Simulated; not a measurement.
# BeGa2 (built on the sites of a database entry of SrGa2): a soft mode frozen in

Wanted: the energy along a soft mode of BeGa2 (built on the sites of a database entry of SrGa2) and the structure at the end.

Calculated with an electronic-structure code; DFT LDA, scalar-relativistic, plane waves, norm-conserving pseudopotentials.

The structure was built from a prototype and need not be the compound's stable phase.

## (1) Starting point

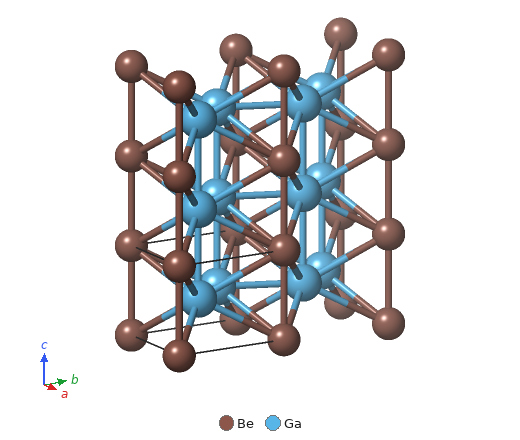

The cell as given, slightly off an axis (beryllium brown, gallium blue). 1×2×3 cells are drawn. Some periodic images of atoms are drawn too.

## (2) The dispersion

The cell comes from relaxations at this level that are not shown. Stability and thermal properties need the whole zone. Linear response on a 2×2×2 q mesh gives force constants as far as a supercell of that size would.

Input file input.yaml:

```yaml
crystal:
  lattice:
    - [4.4085804018, -3.75e-06, 0.0]
    - [-2.2042869533, 3.8179444975, 0.0]
    - [0.0, 0.0, 2.5559013397]
  atoms:
    - { symbol: Be, position: [0.0, 0.0, 0.0] }
    - { symbol: Ga, position: [0.3333333333, 0.6666666667, 0.5] }
    - { symbol: Ga, position: [0.6666666667, 0.3333333333, 0.5] }
kpoints:
  mp_grid: { grid: [12, 12, 16] }
hamiltonian:
  xc: lda
  pseudopotentials: { kind: nc }
scf:
  occupations: { method: methfessel_paxton, width: 0.2 }
output:
  eigenvalues: true
phonons:
  method: dfpt
  qmesh: [2, 2, 2]
  temperatures: { t_max: 1000, t_step: 50 }
  qpath:
    path:
      - [[0.0, 0.0, 0.0], [0.5, 0.0, 0.0], [0.33333333, 0.33333333, 0.0], [0.0, 0.0, 0.0], [0.0, 0.0, 0.5], [0.5, 0.0, 0.5], [0.33333333, 0.33333333, 0.5], [0.0, 0.0, 0.5]]
      - [[0.5, 0.0, 0.5], [0.5, 0.0, 0.0]]
      - [[0.33333333, 0.33333333, 0.5], [0.33333333, 0.33333333, 0.0]]
    npoints: 10
```

Launch:

```sh
$ dft run input.yaml --threads 8 --pin off --max-ram 14336MiB --backend cpu --events-out ev --progress --plain --runs-dir out
```

What it wrote:

```text
Warning: phonons: the dynamical matrix that this run interpolates holds no multipole term above the dipole-dipole one, and a site of this crystal is no centre of inversion, so its interpolated transverse optical and acoustic branches and sound speeds can stay off near Gamma, and the density of states and the thermodynamics with them. What a run solves at a wave vector of phonons.qpoints, Gamma apart, where the deck admits one, is free of this, and under fd what a larger phonons.supercell samples
Engine: dft, aarch64-unknown-linux-gnu
Pseudopotentials: kind: nc
Pseudopotential: Be, nc, valence charge 4, recommended cutoff 1197.300995 eV (normal), Be.nc.paw (PseudoDojo's, or run here from an input of PseudoDojo's: the run reads no file of this project's for it)
Pseudopotential: Ga, nc, valence charge 13, recommended cutoff 1088.45545 eV (normal), Ga.nc.paw (PseudoDojo's, or run here from an input of PseudoDojo's: the run reads no file of this project's for it)
Functional definition: SPW92
  exchange = slater_x
  correlation = pw_c
Crystal: 3 atoms, lattice volume = 43.020 Å³
Basis set: ecut = 1197.300995 eV, 4011 PW (Γ), exchange–correlation on 100×100×60 points (8 copies of the dense FFT grid, shifted against one another)
Bands: 19, of which v1, the nominal top of the filled ones, is band 15 counted from 1 (14 counted from 0)
Symmetry: 24 space group operations
k-points: 171 of 2304
Non-local potential: Be, projectors of the file, l = 0: 2, l = 1: 2
Non-local potential: Ga, projectors of the file, l = 0: 2, l = 1: 2, l = 2: 2
Initial density: superposition of atomic densities (chi_scale 0.1, normalization cell, long waves kept (reshape's long-wave potential 0.00 eV rms))
Initial wavefunctions: pseudopotential atomic-orbital guess
Functional: x = slater, c = lda
SCF iter   1: F=—  HF=-4531.214599 eV  |F-HF|=—  |Δ(HF+E_count)|=         —  Δρ=3.30e-2  dr2=4.00e-1  ethr=3.10e-3  ⟨swp⟩=5.8  Hψ=15821  notcnv=0
preconditioner: auto → none  [metal: Δε(μ)=0.027 eV  Ē_g=14.952 eV  σ=0.200 eV  W_gap=0.12  n_scr=8 (ndim 8)  ℏωp=30.0 eV  f_vac=0.000  D(μ)=0.82/eV (n_scr^D=6)  sad-step TF]
SCF iter   2: F=—  HF=-4531.091993 eV  |F-HF|=—  |Δ(HF+E_count)|=   1.23e-1  S|Δr|=    0.00e0  Δρ=1.69e-2  dr2=1.14e-1  ethr=1.33e-3  ⟨swp⟩=1.1  Hψ=4627  notcnv=0
SCF iter   3: F=—  HF=-4531.054604 eV  |F-HF|=—  |Δ(HF+E_count)|=   3.74e-2  S|Δr|=    0.00e0  Δρ=2.90e-3  dr2=1.47e-3  ethr=3.80e-4  ⟨swp⟩=2.1  Hψ=5608  notcnv=0  defer=6
SCF iter   4: F=—  HF=-4531.054561 eV  |F-HF|=—  |Δ(HF+E_count)|=   4.31e-5  S|Δr|=    0.00e0  Δρ=8.45e-4  dr2=9.25e-4  ethr=4.91e-6  ⟨swp⟩=2.5  Hψ=5771  notcnv=0  defer=4
SCF iter   5: F=—  HF=-4531.054250 eV  |F-HF|=—  |Δ(HF+E_count)|=   3.11e-4  S|Δr|=    0.00e0  Δρ=2.58e-4  dr2=9.72e-6  ethr=3.08e-6  ⟨swp⟩=2.0  Hψ=3814  notcnv=0  defer=5
SCF iter   6: F=—  HF=-4531.054262 eV  |F-HF|=—  |Δ(HF+E_count)|=   1.19e-5  S|Δr|=    0.00e0  Δρ=5.49e-5  dr2=3.72e-7  ethr=3.24e-8  ⟨swp⟩=2.1  Hψ=5297  notcnv=0  defer=5
SCF iter   7: F=—  HF=-4531.054197 eV  |F-HF|=—  |Δ(HF+E_count)|=   6.45e-5  S|Δr|=    0.00e0  Δρ=7.10e-6  dr2=5.27e-9  ethr=1.24e-9  ⟨swp⟩=2.0  Hψ=5402  notcnv=0  defer=9
SCF iter   8: F=—  HF=-4531.054197 eV  |F-HF|=—  |Δ(HF+E_count)|=   2.32e-9  S|Δr|=    0.00e0  Δρ=4.91e-7  dr2=4.43e-11  ethr=1.76e-11  ⟨swp⟩=2.0  Hψ=5259  notcnv=0  defer=9
SCF iter   9: F=-4531.054197 eV  HF=-4531.054197 eV  |F-HF|=1.82e-12  |Δ(HF+E_count)|=  2.36e-11  S|Δr|=    0.00e0  Δρ=3.55e-8  dr2=2.22e-13  ethr=1.00e-12  ⟨swp⟩=6.7  Hψ=17120  notcnv=0
SCF 1 converged in 9 iterations: F = -4531.054197 eV  dr2 = 2.22e-13
Initial density: read from a saved state, or passed on in memory by an earlier SCF of this step, an earlier step, the calling program or the single point that the run made first
iter 1 solved again at ethr=7.86e-8 eV; its pass at ethr=3.10e-3 eV (dr2=2.36e-5 eV) is discarded
SCF iter   1: F=—  HF=-4531.054257 eV  |F-HF|=—  |Δ(HF+E_count)|=         —  Δρ=4.24e-7  dr2=1.74e-11  ethr=7.86e-8  ⟨swp⟩=3.0  Hψ=25779  notcnv=0
eigensolver tolerance schedule: the retry pair's looser diagonalisation over-reported the residual by 1353539.96 of it (diagonalisation noise at an unbounded share of the residual, at the tolerance the schedule requests for it); recorded, not acted on — ethr = c·dr2/N_el stays at c = 1.0e-1
preconditioner: auto → none  [metal: Δε(μ)=0.055 eV  Ē_g=15.640 eV  σ=0.200 eV  W_gap=0.23  n_scr=8 (ndim 8)  ℏωp=30.0 eV  f_vac=0.000  D(μ)=0.79/eV (n_scr^D=6)]
SCF iter   2: F=—  HF=-4531.054197 eV  |F-HF|=—  |Δ(HF+E_count)|=   5.90e-5  S|Δr|=    0.00e0  Δρ=2.76e-7  dr2=1.31e-11  ethr=1.00e-12  ⟨swp⟩=3.2  Hψ=8511  notcnv=0
SCF iter   3: F=-4531.054197 eV  HF=-4531.054197 eV  |F-HF|=4.55e-12  |Δ(HF+E_count)|=  5.46e-12  S|Δr|=    0.00e0  Δρ=1.63e-7  dr2=3.96e-12  ethr=1.00e-12  ⟨swp⟩=2.8  Hψ=8081  notcnv=0
SCF 2 converged in 3 iterations: F = -4531.054197 eV  dr2 = 3.96e-12
phonons: the bands overlap, so this run is a metal and interpolates without the dipole-dipole term. If the crystal is really an insulator or semiconductor, its LO-TO splitting is missing
NSCF: frozen V_eff on 171 k-points
WARN: eigensolver did not converge in 13 slots of this pass, the one above among them; of largest residual over every band (k=155): 1 band(s) unlocked (lowest unlocked band 18, counted from 0; max residual 2.81e-4 eV among the unlocked bands, 2.81e-4 eV over every band); of lowest unlocked band (k=57): band 18
NSCF: frozen V_eff on 666 k-points
DFPT response loops at q = (0, 0, 0) (fractional): preconditioner auto → Kerker (q_TF=auto, 2.569 Å⁻¹) (partly filled bands, converged f_vac=0.000); β = 1.00, the filter's whole step (`scf.mixing.beta` (0.50) is not read by the response loops under this deck's `scf.mixing.preconditioner`; to damp them name `kerker` or `kerker_dos`, under which they read `scf.mixing.beta`, and type it under 1.00, their step now; both keys bind the ground state too); Broyden in place of MSR1
NSCF: frozen V_eff on 1332 k-points
DFPT response loops at q = (0, 0, -0.5) (fractional): mixed as the last ones told, above
NSCF: frozen V_eff on 1332 k-points
DFPT response loops at q = (0, -0.5, 0) (fractional): mixed as the last ones told, above
NSCF: frozen V_eff on 1332 k-points
DFPT response loops at q = (0, -0.5, -0.5) (fractional): mixed as the last ones told, above
SCF converged after 9 iterations
Stability not checked: this state was not tested for a lower state beside it, because cold or Methfessel-Paxton smearing, or corrected tetrahedra, fill the levels in a way that the test cannot read (fill_not_monotonic; see scf.lower_state_search)
Free energy (F): -4531.054197 eV
Harris-Foulkes:  -4531.054197 eV  (|F-HF|=1.82e-12)
Internal energy: -4531.055121 eV  (E = F + TS)
E sigma→0 (E₀):  -4531.054428 eV
Entropy (-TS):   0.000924 eV (0.308 meV/atom)
Fermi energy:    11.370572 eV
--- Per-component energies (eV) ---
  E_band       = -201.362079
  E_kinetic    = 3631.673928
  E_local      = -3123.377178  (includes V_loc(G=0)·N_el)
  E_nonlocal   = -2291.037949
  E_hartree    = 1197.153050
  E_xc         = -1182.715917
  E_vxc        = -812.926950  (∫ρ·V_xc dr)
  E_ewald      = -2762.751055
  E_smearing   = 0.000924  (= −TS)
  E_closure    = 0.000000  (closes the sum)
  Σ components = -4531.054197   (vs F -4531.054197, Δ=0.00e0)
--- Band table (eV; the first three rows and the last of 171) ---
  k-point 0: bands = [... 11 lower, -0.7007, 8.8008, 9.4172, 9.4172, 10.0302, 10.0302, 11.4175, 19.6602]
  k-point 1: bands = [... 11 lower, -0.6132, 8.8748, 9.5150, 9.5150, 10.1178, 10.1178, 11.4605, 18.6610]
  k-point 2: bands = [... 11 lower, -0.3485, 9.0988, 9.8053, 9.8053, 10.3798, 10.3798, 11.5856, 16.7018]
  k-point 170: bands = [... 11 lower, 7.7348, 7.7348, 8.1228, 8.4173, 8.4173, 11.6385, 16.3155, 17.2572]
--- Phonons (Γ-DFPT): 4 representative perturbations + reference (Σ response iterations 12) ---
  ASR residual: 3.541e-5 → 0.000e0 eV/Å²; symmetrization residual: 5.428e-6 eV/Å²
  ASR residual per site (eV/Å²): 1.63e-5 3.54e-5 3.54e-5
  Γ frequencies (cm⁻¹): -58.65 -58.65 -42.99 0.00 0.00 0.00 20.16 192.71 192.71
--- Phonons (arbitrary-q DFPT): 4 irreducible q on the 2×2×2 mesh ---
  q = [0.0000, 0.0000, 0.0000] (star 1, of the zone-centre solve; hermiticity 2.27e-6, symmetrization 3.20e-7): -58.65 -58.65 -42.99 -0.00 -0.00 0.00 20.16 192.71 192.71
  q = [0.0000, 0.0000, -0.5000] (star 1, 4 solved perturbations in 1674 linear systems a pass and spin channel, the states on 666 of 2304 k-point pairs; hermiticity 1.92e-7, symmetrization 9.59e-8, the responses' own estimated error 1.5e-5 eV/Å²): -183.18 -183.18 -49.98 -49.98 119.06 155.05 155.05 197.10 235.33
  q = [0.0000, -0.5000, 0.0000] (star 3, 6 solved perturbations in 3438 linear systems a pass and spin channel, the states on 666 of 2304 k-point pairs; hermiticity 2.03e-7, symmetrization 1.77e-7, the responses' own estimated error 1.9e-5 eV/Å²): -153.44 -117.48 -67.54 -51.19 -35.17 -34.09 99.68 172.92 213.04
  q = [0.0000, -0.5000, -0.5000] (star 3, 6 solved perturbations in 3438 linear systems a pass and spin channel, the states on 666 of 2304 k-point pairs; hermiticity 1.29e-7, symmetrization 9.68e-8, the responses' own estimated error 1.6e-5 eV/Å²): -118.70 -71.74 27.61 83.48 134.56 182.95 185.86 216.16 232.66
  sum rule: each row above includes the acoustic sum rule's correction from the zone centre's row sums; it moved no ω² by more than (0.70 cm⁻¹)²
  mesh force constants: q→R imaginary residual 1.70e-17; ASR residual 3.541e-5 → 0.000e0 eV/Å²; symmetrization residual 7.105e-15 eV/Å²
  interpolated dispersion: 93 rows × 9 modes
  density of states and harmonic sums: on the 16×16×24 q-mesh, interpolated from the force constants of a 2×2×2 supercell (no non-analytic term)
  largest difference from the sums on the solved wave vectors: F 8.98e-2 eV, S 1.36e-4 and C_V 4.76e-5 eV/K
  zero-point energy: 0.048053 eV/cell   skipped modes (ω ≤ 0): 1480, of them read as no rigid motion or as one in doubt: 1477 (3.708e0 modes/cell left out, lowest -183.18 cm⁻¹)   left out of the sums: 4.12e-1 of the cell's modes: C_V's classical limit lies that fraction below 3 k_B per atom; for a crystal, a wire or a layer, F and S can be off by more, and a phonons.interpolated_qmesh denser along its periods is the remedy for the sampling
```

Wall time 5.4 min (8 threads of Arm Neoverse V2, shared host); peak memory 4.6 GiB; 42 min of CPU time.

Reading the cycles: dr2 is the Hartree energy of the density residual (eV), the measure of convergence; HF is the Harris–Foulkes estimate of the energy, which meets the free energy F at convergence.

This step gave:

```yaml
volume_per_atom: 14.34 Å³
gap_on_the_k_mesh: 0 eV
sum_rule_residual_before_enforcement: 3.54e-5 eV/Å²
lowest_frequency_on_the_path: -183.2 cm⁻¹
point_group: 6/mmm
highest_frequency_on_the_path_or_at_a_solved_wavevector: 235.3 cm⁻¹
highest_optical_mode_at_the_zone_centre_no_lo_to_term: 192.7 cm⁻¹
lowest_optical_zone_centre_mode: -58.65 cm⁻¹
lowest_mode_on_the_q_mesh_acoustic_modes_at_gamma_apart: -183.2 cm⁻¹
```

Frequencies (cm⁻¹) solved at each irreducible wavevector; negative means imaginary. Frequencies by wavevector, by row:

| q in reciprocal lattice units | star | mode 1 | mode 2 | mode 3 | mode 4 | mode 5 | mode 6 | mode 7 | mode 8 | mode 9 |
| --- | --- | --- | --- | --- | --- | --- | --- | --- | --- | --- |
| 0 0 0 | 1 | -58.6 | -58.6 | -43 | 0 | 0 | 0 | 20.2 | 192.7 | 192.7 |
| 0 0 -0.5 | 1 | -183.2 | -183.2 | -50 | -50 | 119.1 | 155.1 | 155.1 | 197.1 | 235.3 |
| 0 -0.5 0 | 3 | -153.4 | -117.5 | -67.5 | -51.2 | -35.2 | -34.1 | 99.7 | 172.9 | 213 |
| 0 -0.5 -0.5 | 3 | -118.7 | -71.7 | 27.6 | 83.5 | 134.6 | 182.9 | 185.9 | 216.2 | 232.7 |

Interpolated from a 2×2×2 q mesh, rough between the solved points. Phonon branches along the path, in cm⁻¹:

| point | branch 1 | branch 2 | branch 3 | branch 4 | branch 5 | branch 6 | branch 7 | branch 8 | branch 9 |
| --- | --- | --- | --- | --- | --- | --- | --- | --- | --- |
| Γ | -59 | -59 | -43 | 0 | 0 | 0 | 20 | 193 | 193 |
| M | -153 | -118 | -68 | -51 | -35 | -34 | 100 | 173 | 213 |
| K | -162 | -96 | -96 | -81 | -37 | -37 | 148 | 148 | 212 |
| Γ | -59 | -59 | -43 | 0 | 0 | 0 | 20 | 193 | 193 |
| A | -183 | -183 | -50 | -50 | 119 | 155 | 155 | 197 | 235 |
| L | -119 | -72 | 28 | 84 | 135 | 183 | 186 | 216 | 233 |
| H | -74 | -57 | -57 | 122 | 122 | 160 | 204 | 225 | 225 |
| A | -183 | -183 | -50 | -50 | 119 | 155 | 155 | 197 | 235 |
| jump to L | -119 | -72 | 28 | 84 | 135 | 183 | 186 | 216 | 233 |
| M | -153 | -118 | -68 | -51 | -35 | -34 | 100 | 173 | 213 |
| jump to H | -74 | -57 | -57 | 122 | 122 | 160 | 204 | 225 | 225 |
| K | -162 | -96 | -96 | -81 | -37 | -37 | 148 | 148 | 212 |

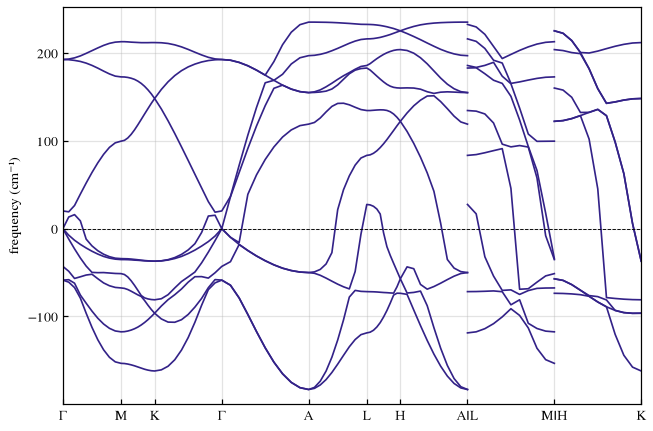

Phonon branches along the path.

Symmetry leaves 4 wavevectors to solve. The lowest mode among them, the acoustic zeros apart, lies at q = (0, 0, -0.5) and is imaginary, 183.2i cm⁻¹, so the energy falls along it.

## (3) The mode frozen in, largest atomic shift 0 Å

The mode followed lies at q = (0, 0, -0.5) with frequency 183.2i cm⁻¹ and is 2-fold degenerate, the softest among the wavevectors solved. At small amplitude the distorted cell has space group no. 11 by a symmetry search on the positions. The undistorted cell that holds it gives the zero of energy on the same k mesh.

System of this step: BeGa2 (built on the sites of a database entry of SrGa2). It takes space group P6/mmm (No. 191, hexagonal). The conventional cell has a = 4.409 Å, b = 4.409 Å, c = 2.556 Å, α = 90.00°, β = 90.00°, γ = 120.00°. Be has 2 Be at 2.56 Å and 12 Ga at 2.85 Å nearest. Nearest to Ga lie 5 Ga at 2.55 to 2.56 Å and 6 Be at 2.85 Å. Farther neighbours are not listed.

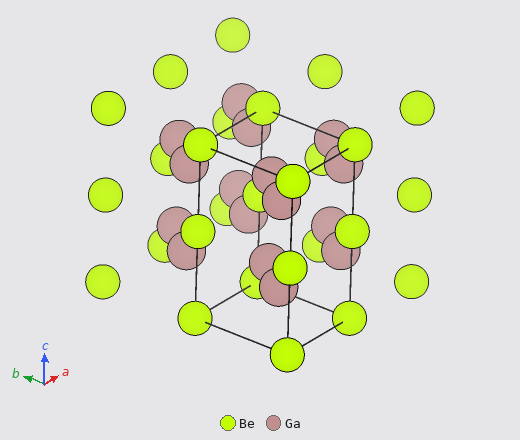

The cell of this step (beryllium green, gallium pink). 2×2×1 cells are drawn. Some periodic images of atoms are drawn too.

Input file input.yaml:

```yaml
crystal:
  lattice:
    - [2.2042869533, -3.8179444975, 0.0]
    - [-2.2042934485, -3.8179407476, 0.0]
    - [0.0, 0.0, -5.1118026794]
  atoms:
    - { symbol: Be, position: [0.0, 0.0, 0.0] }
    - { symbol: Be, position: [0.0, 0.0, 0.5] }
    - { symbol: Ga, position: [0.6666666667, 0.6666666667, 0.25] }
    - { symbol: Ga, position: [0.6666666667, 0.6666666667, 0.75] }
    - { symbol: Ga, position: [0.3333333333, 0.3333333333, 0.25] }
    - { symbol: Ga, position: [0.3333333333, 0.3333333333, 0.75] }
kpoints:
  mp_grid: { grid: [9, 9, 8] }
hamiltonian:
  xc: lda
  pseudopotentials: { kind: nc }
scf:
  occupations: { method: methfessel_paxton, width: 0.2 }
output:
  forces: true
  stress: true
  eigenvalues: true
```

What it wrote:

```text
[...]
Crystal: 6 atoms, lattice volume = 86.040 Å³
Basis set: ecut = 1197.300995 eV, 8045 PW (Γ)
Bands: 36, of which v1, the nominal top of the filled ones, is band 30 counted from 1 (29 counted from 0)
Symmetry: 48 space group operations
[...]
k-points: 60 of 648
[...]
k-point 0: bands = [... 26 lower, 9.4149, 9.4149, 10.0316, 10.0316, 11.4203, 13.1548, 13.6102, 13.6688, ... 8 higher]
  k-point 1: bands = [... 26 lower, 9.5127, 9.5127, 10.1192, 10.1192, 11.4634, 12.5574, 13.3100, 13.3100, ... 8 higher]
  k-point 2: bands = [... 26 lower, 9.8030, 9.8030, 10.3812, 10.3812, 11.5885, 11.5975, 12.5325, 12.5325, ... 8 higher]
  k-point 59: bands = [... 26 lower, 5.7110, 5.7110, 14.1931, 14.1931, 14.1931, 14.1931, 14.7628, 14.7628, ... 8 higher]
[key lines of the parts left out:]
SCF converged after 8 iterations
Free energy (F): -9062.079865 eV
Fermi energy:    11.315169 eV
P = ⅓ Tr σ = -0.0076 GPa (-0.076 kbar)
```

It took 4.8 s on 8 threads; peak memory 1.2 GiB.

This step gave:

```
pressure                         : -0.007650 GPa
energy from the undistorted cell : 0 meV/atom
```

The run ends at a pressure of -0.01 GPa.

## (4) The mode frozen in, largest atomic shift 0.45 Å

The atoms are moved along the unstable eigenvector, the largest shift by 0.45 Å, with the cell fixed.

input.yaml, as its differences from that of step 3:

```diff
@@ -6,4 +6,4 @@
   atoms:
-    - { symbol: Be, position: [0.0, 0.0, 0.0] }
-    - { symbol: Be, position: [0.0, 0.0, 0.5] }
+    - { symbol: Be, position: [-0.1147149826, 0.0807965519, 0.0] }
+    - { symbol: Be, position: [0.1147149826, -0.0807965519, 0.5] }
     - { symbol: Ga, position: [0.6666666667, 0.6666666667, 0.25] }
```

What it wrote:

```text
[...]
Crystal: 6 atoms, lattice volume = 86.040 Å³
Basis set: ecut = 1197.300995 eV, 8045 PW (Γ)
Bands: 36, of which v1, the nominal top of the filled ones, is band 30 counted from 1 (29 counted from 0)
Symmetry: 4 space group operations
[...]
k-points: 205 of 648
[...]
k-point 0: bands = [... 26 lower, 8.9312, 9.0136, 10.2281, 10.4446, 11.3877, 12.9448, 13.4360, 13.5219, ... 2 higher]
  k-point 1: bands = [... 26 lower, 9.0244, 9.1044, 10.2979, 10.5234, 11.4213, 12.3664, 13.0964, 13.1781, ... 2 higher]
  k-point 2: bands = [... 26 lower, 9.2977, 9.3672, 10.4812, 10.7508, 11.3767, 11.5603, 12.3962, 12.4752, ... 2 higher]
  k-point 204: bands = [... 26 lower, 7.2273, 7.2273, 10.4465, 10.4465, 14.2003, 14.2003, 15.4271, 15.4271, ... 2 higher]
[key lines of the parts left out:]
SCF converged after 8 iterations
Free energy (F): -9062.178299 eV
Fermi energy:    11.249959 eV
P = ⅓ Tr σ = 1.2905 GPa (12.905 kbar)
```

Run time: 14 s. Hardware: 8 threads; peak memory 2 GiB; 1.8 min of CPU time.

Numbers from this step:

* pressure: 1.290 GPa
* energy from the undistorted cell: -16.42 meV/atom

The energy, extrapolated to zero smearing, is -16.42 meV/atom against the undistorted cell.

The run ends at a pressure of 1.29 GPa, with forces up to 0.30 eV/Å.

## (5) Energy along the mode, all amplitudes (two of the runs are shown above)

An imaginary frequency means negative curvature, so the energy should fall and then rise again as anharmonic terms take over.

Numbers from this step:

```
depth at the lowest point sampled  : 16.42 meV/atom
largest atomic shift at that point : 0.45 Å
```

Table of energy from the parent by largest atomic shift:

| largest atomic shift (Å) | energy from the parent (meV/atom) |
| --- | --- |
| 0.000 | 0 |
| 0.040 | -0.237 |
| 0.080 | -0.951 |
| 0.140 | -2.89 |
| 0.220 | -6.73 |
| 0.320 | -12.1 |
| 0.450 | -16.4 |
| 0.600 | -10.2 |

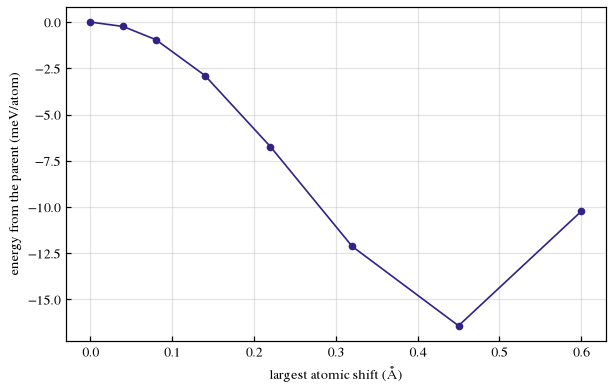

Energy from the parent, plotted against largest atomic shift.

Displacement at unit largest shift by atom:

| atom | x (Å) | y (Å) | z (Å) | size |
| --- | --- | --- | --- | --- |
| Be1 | -0.96 | 0.29 | 0.00 | 1.00 |
| Be2 | 0.96 | -0.29 | 0.00 | 1.00 |
| Ga3 | 0.00 | 0.00 | 0.00 | 0.00 |
| Ga4 | 0.00 | 0.00 | 0.00 | 0.00 |
| Ga5 | 0.00 | 0.00 | 0.00 | 0.00 |
| Ga6 | 0.00 | 0.00 | 0.00 | 0.00 |

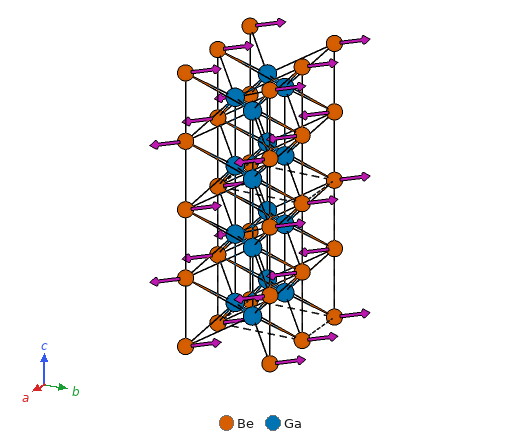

Displacement at unit largest shift as arrows, the longest 1.00 Å. 2×1×2 cells are drawn. Some periodic images of atoms are drawn too.

The lowest of the steps tried is at 0.45 Å, 16.4 meV/atom below the parent; the bottom of the well need not coincide with a step.

(Part 1 of 3 ends here.)

[Logs are printed without paths, hosts, clocks, repeated set-up lines and the standing remarks that a program may print on its own settings, such as how far it seeks lower states.]

[Hosts, paths, dates, database ids (printed as entryN), source tags and the programs' standing remarks are cut or masked in the printed files.]
